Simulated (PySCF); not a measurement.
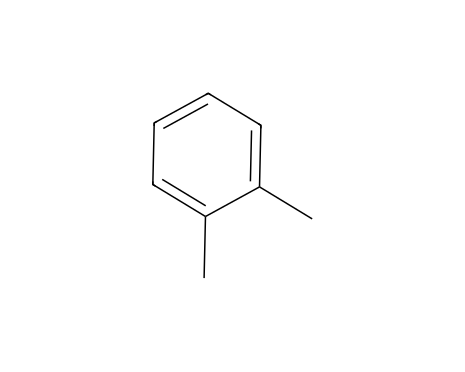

Figure made from data computed with PySCF.

Skeletal drawing of a molecule.

**Give its SMILES.**

Cc1ccccc1C

**Give the formula, hydrogens included.**

C8H10.

**An optimisation with PBE0-D3(BJ)/def2-SVP gave a structure of which point group?**

C2v.

Cost: the PBE0-D3(BJ)/def2-SVP geometry optimisation behind this (18 atoms in its input) needed 48 s (wall time) on one thread (processor not recorded).
